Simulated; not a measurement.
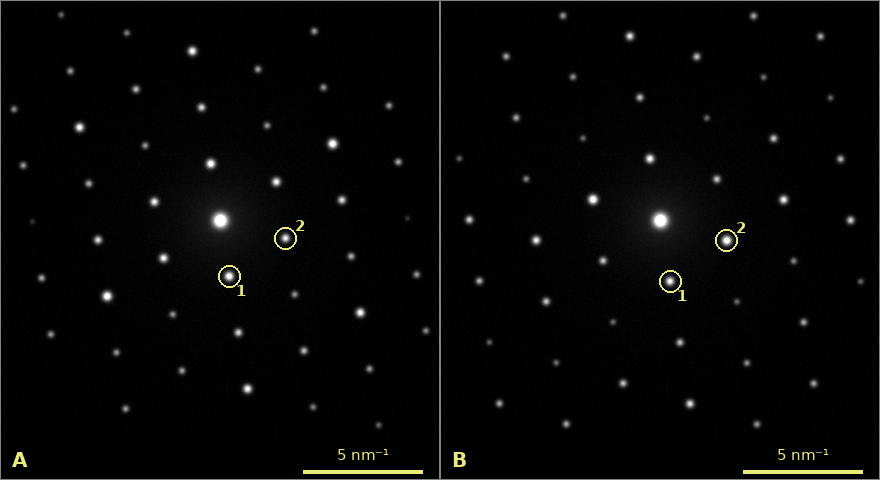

Kinematic electron diffraction patterns (200 kV, B = 0.5 Å², same scale) along [111] of the run's own cell, for the start and the end of one relaxation of LiMg2Sn2 with DFT, PAW plane waves, pbe. k mesh 8×8×5. The start is a generated model structure, and the relaxation ends in the nearest stationary point of its symmetry, not necessarily the ground state. Spot 1 is -1 1 0 and spot 2 is -1 0 1 in both.

Start structure:

```
CELL_PARAMETERS angstrom
4.39114 0.00000 0.00000
-2.19557 3.80284 0.00000
0.00000 0.00000 7.31546
ATOMIC_POSITIONS crystal
Mg 0.33330 0.66670 0.62860
Mg 0.66670 0.33330 0.37140
Sn 0.33330 0.66670 0.25710
Sn 0.66670 0.33330 0.74290
Li 0.00000 0.00000 0.00000
```

> Which pattern belongs to the start structure, and which to the relaxed one?

B is the start: its cell gives d(1) = 3.803 Å, d(2) = 3.374 Å and an angle of 63.7°. A is the relaxed structure, with d(1) = 4.138 Å (+8.8 %), d(2) = 3.469 Å (+2.8 %) and 65.2°.

> Name reflections whose intensity changes strongly on relaxation.

3 -1 -2 goes from 13 to 61 % of the strongest spot; 0 2 -2 goes from 22 to 100 % of the strongest spot; 1 -2 1 goes from 2.7 to 8.2 % of the strongest spot.

> What did the relaxation do to the structure and the energy?

The volume changed by +3.0 % to 25.16 Å³ an atom; with the mean shift removed, the atoms moved by up to 0.49 Å relative to the cell; the space group stayed P-3m1 (No. 164); the free energy fell by 300 meV an atom. Relaxed cell: a = 4.779 Å, b = 4.779 Å, c = 6.362 Å, α = 90.00°, β = 90.00°, γ = 120.00°.

Timing: the run behind this (5 atoms in its input) needed 68 s of wall time on 2 threads of Arm Neoverse V2. Launch command: `dft run input.yaml --threads 2 --pin off --max-ram 3584MiB --backend cpu --events-out ev --progress --plain --runs-dir out`. The host was shared with other jobs. The program was a development build.
